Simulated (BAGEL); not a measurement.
# C2H4GaN (SMILES C1#[N+][GaH2-][CH2]1): HF/3-21G (density fitting with qzvpp-jkfit)

Aim: the vertical singlet–triplet gap of C2H4GaN at HF/3-21G (density fitting with qzvpp-jkfit), from 2 runs. 

The calculation is run with BAGEL 1.2.2.

8 further runs of the same task are left out: 7 that didn't finish, 1 set aside as unsound or not needed. Runs told in other sessions of the task aren't counted.

### 1 Starting point

C2H4GaN has 8 atoms, charge 0, and is taken as a singlet. SMILES: `C1#[N+][GaH2-][CH2]1`. The shape comes from GFN2-xTB, which is rough for such elements, and wasn't checked as a minimum.

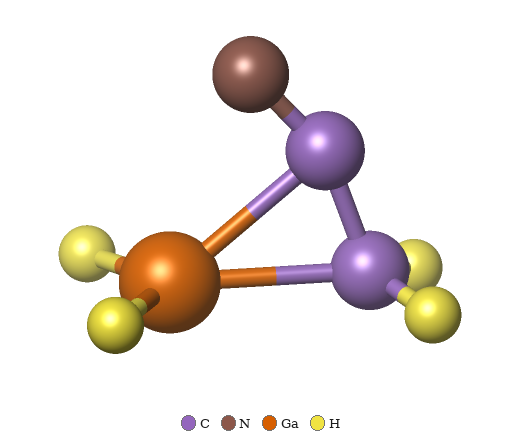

The structure, seen from a chosen angle (carbon purple, nitrogen brown, gallium orange, hydrogen yellow).

### 2 A single-point energy at HF/3-21G (density fitting with qzvpp-jkfit)

Input file hf.json:

```json
{ "bagel": [

{
  "title": "molecule",
  "basis": "3-21g",
  "df_basis": "qzvpp-jkfit",
  "angstrom": true,
  "geometry": [
    { "atom": "C", "xyz": [       0.696000,      -0.611650,       0.671200 ] },
    { "atom": "N", "xyz": [       1.453650,       0.134250,       1.152040 ] },
    { "atom": "Ga", "xyz": [      -0.187270,       1.073490,      -0.340330 ] },
    { "atom": "C", "xyz": [      -0.385830,      -1.026700,      -0.131040 ] },
    { "atom": "H", "xyz": [       0.700300,       1.608560,      -1.480180 ] },
    { "atom": "H", "xyz": [      -0.991120,       1.978110,       0.612480 ] },
    { "atom": "H", "xyz": [      -0.082480,      -1.699770,      -0.934600 ] },
    { "atom": "H", "xyz": [      -1.203240,      -1.456290,       0.450430 ] }
  ]
},

{
  "title": "hf"
},

{
  "title": "print",
  "file": "orbitals.molden",
  "orbitals": true
}

]}
```

Command:

```console
$ BAGEL_NUM_THREADS=1 BAGEL hf.json > hf.out
```

Standard output:

```text
* using 1 threads per process

  ===============================================================
  ===============================================================

  *** Geometry ***

  { "atom" : "C", "xyz" : [      1.315249,     -1.155851,      1.268384 ] },
  { "atom" : "N", "xyz" : [      2.747000,      0.253696,      2.177040 ] },
  { "atom" : "Ga", "xyz" : [     -0.353889,      2.028602,     -0.643130 ] },
  { "atom" : "C", "xyz" : [     -0.729113,     -1.940182,     -0.247630 ] },
  { "atom" : "H", "xyz" : [      1.323375,      3.039738,     -2.797135 ] },
  { "atom" : "H", "xyz" : [     -1.872945,      3.738086,      1.157419 ] },
  { "atom" : "H", "xyz" : [     -0.155865,     -3.212100,     -1.766138 ] },
  { "atom" : "H", "xyz" : [     -2.273794,     -2.751989,      0.851189 ] },

  Number of auxiliary basis functions:      565

  Since a DF basis is specified, we compute 2- and 3-index integrals:
    o Being stored without compression. Storage requirement is 0.015 GB

  Number of basis functions:       57
  Number of electrons      :       54

    * METHOD: MOLECULE                             0.27

  *** RHF ***

  === Nuclear Repulsion ===
   232.7004279332

      * DIIS with orbital gradients will be used.

  === RHF iteration (3-21g) ===
      0      -2045.43932333          0.01996036           0.06
      1      -2045.50104320          0.01716085           0.06
      2      -2045.56259317          0.00225234           0.06
      3      -2045.56489175          0.00082019           0.06
      4      -2045.56518130          0.00018693           0.06
      5      -2045.56520915          0.00006524           0.06
      6      -2045.56521150          0.00002636           0.06
      7      -2045.56521198          0.00001088           0.06
      8      -2045.56521212          0.00000437           0.06
      9      -2045.56521215          0.00000179           0.06
     10      -2045.56521215          0.00000072           0.06
     11      -2045.56521215          0.00000022           0.06
     12      -2045.56521215          0.00000008           0.06
     13      -2045.56521215          0.00000003           0.06
     14      -2045.56521215          0.00000001           0.06
    * SCF iteration converged.

    * Permanent dipole moment:
           (    0.846230,     0.638142,     0.571117) a.u.

    * METHOD: HF                                   1.07

    * METHOD: PRINT                                0.01

  ===============================================================
```

Run time: 1.5 s. Hardware: 1 thread of Arm Neoverse V1, shared host.

### 3 The triplet, same level

Input file input.json:

```json
{ "bagel" : [

{
  "title" : "molecule",
  "basis" : "3-21g",
  "df_basis" : "qzvpp-jkfit",
  "angstrom" : true,
  "geometry" : [
    { "atom" : "C", "xyz" : [       0.696000,      -0.611650,       0.671200 ] },
    { "atom" : "N", "xyz" : [       1.453650,       0.134250,       1.152040 ] },
    { "atom" : "Ga", "xyz" : [      -0.187270,       1.073490,      -0.340330 ] },
    { "atom" : "C", "xyz" : [      -0.385830,      -1.026700,      -0.131040 ] },
    { "atom" : "H", "xyz" : [       0.700300,       1.608560,      -1.480180 ] },
    { "atom" : "H", "xyz" : [      -0.991120,       1.978110,       0.612480 ] },
    { "atom" : "H", "xyz" : [      -0.082480,      -1.699770,      -0.934600 ] },
    { "atom" : "H", "xyz" : [      -1.203240,      -1.456290,       0.450430 ] }
  ]
},

{
  "title" : "uhf",
  "nopen" : 2
},

{
  "title" : "print",
  "file" : "orbitals.molden",
  "orbitals" : true
}

]}
```

Command:

```console
$ BAGEL_NUM_THREADS=1 BAGEL input.json > input.out
```

Standard output:

```text
* using 1 threads per process

  ===============================================================
  ===============================================================

  *** Geometry ***

  { "atom" : "C", "xyz" : [      1.315249,     -1.155851,      1.268384 ] },
  { "atom" : "N", "xyz" : [      2.747000,      0.253696,      2.177040 ] },
  { "atom" : "Ga", "xyz" : [     -0.353889,      2.028602,     -0.643130 ] },
  { "atom" : "C", "xyz" : [     -0.729113,     -1.940182,     -0.247630 ] },
  { "atom" : "H", "xyz" : [      1.323375,      3.039738,     -2.797135 ] },
  { "atom" : "H", "xyz" : [     -1.872945,      3.738086,      1.157419 ] },
  { "atom" : "H", "xyz" : [     -0.155865,     -3.212100,     -1.766138 ] },
  { "atom" : "H", "xyz" : [     -2.273794,     -2.751989,      0.851189 ] },

  Number of auxiliary basis functions:      565

  Since a DF basis is specified, we compute 2- and 3-index integrals:
    o Being stored without compression. Storage requirement is 0.015 GB

  Number of basis functions:       57
  Number of electrons      :       54

    * METHOD: MOLECULE                             0.27

  *** Open-shell HF ***

  === Nuclear Repulsion ===
   232.7004279332

      * DIIS with orbital gradients will be used.

  === UHF iteration (3-21g) ===
      0      -2045.20333028          0.03813669           0.12
      1      -2045.27173748          0.03265612           0.12
      2      -2045.29512276          0.02959088           0.12
      3      -2045.35039498          0.00240940           0.12
      4      -2045.35407394          0.00156224           0.12
      5      -2045.35639801          0.00147099           0.12
      6      -2045.35922005          0.00132335           0.11
      7      -2045.36200917          0.00108414           0.11
      8      -2045.36459240          0.00076094           0.11
      9      -2045.36563593          0.00043234           0.12
     10      -2045.36569252          0.00046025           0.12
     11      -2045.36577583          0.00032765           0.12
     12      -2045.36585435          0.00012634           0.12
     13      -2045.36587520          0.00006857           0.12
     14      -2045.36588742          0.00003108           0.12
     15      -2045.36588944          0.00002028           0.12
     16      -2045.36589087          0.00001237           0.12
     17      -2045.36589176          0.00000462           0.12
     18      -2045.36589200          0.00000262           0.12
     19      -2045.36589212          0.00000221           0.12
     20      -2045.36589225          0.00000168           0.12
     21      -2045.36589236          0.00000138           0.12
     22      -2045.36589242          0.00000124           0.12
     23      -2045.36589246          0.00000107           0.12
     24      -2045.36589247          0.00000092           0.12
     25      -2045.36589247          0.00000073           0.12
     26      -2045.36589248          0.00000066           0.12
     27      -2045.36589248          0.00000058           0.12
     28      -2045.36589248          0.00000051           0.12
     29      -2045.36589248          0.00000045           0.12
     30      -2045.36589249          0.00000034           0.12
     31      -2045.36589249          0.00000026           0.12
     32      -2045.36589249          0.00000021           0.12
     33      -2045.36589249          0.00000018           0.12
     34      -2045.36589249          0.00000013           0.11
     35      -2045.36589249          0.00000010           0.11
     36      -2045.36589249          0.00000009           0.12
     37      -2045.36589249          0.00000007           0.12
     38      -2045.36589249          0.00000006           0.12
     39      -2045.36589249          0.00000006           0.12
     40      -2045.36589249          0.00000004           0.12
     41      -2045.36589249          0.00000003           0.12
     42      -2045.36589249          0.00000003           0.12
     43      -2045.36589249          0.00000002           0.12
     44      -2045.36589249          0.00000002           0.12
     45      -2045.36589249          0.00000001           0.12
     46      -2045.36589249          0.00000001           0.12
     47      -2045.36589249          0.00000001           0.12
     48      -2045.36589249          0.00000001           0.12
    * SCF iteration converged.

    * S^2 (UHF) is 2.0316

    * Permanent dipole moment:
           (    1.021650,     0.463678,     0.744521) a.u.

    * METHOD: UHF                                  5.97

    * METHOD: PRINT                                0.01

  ===============================================================
```

Run time: 6.6 s. Hardware: 1 thread of Arm Neoverse V1, shared host.

### 4 Summary of results

Level: HF/3-21G (density fitting with qzvpp-jkfit).

| quantity | value |
| --- | --- |
| singlet: total energy | -2045.56521 Eh |
| singlet: dipole moment | 3.06 D |
| singlet: HOMO energy | -10.76 eV |
| singlet: LUMO energy | 2.34 eV |
| singlet: HOMO–LUMO gap | 13.11 eV |
| triplet: total energy | -2045.36589 Eh |
| triplet: dipole moment | 3.42 D |
| triplet: ⟨S²⟩ | 2.032 |
| vertical energy of the triplet above the singlet | 5.424 eV |

What this shows: At this shape the triplet lies 5.42 eV (523 kJ/mol) above the singlet.
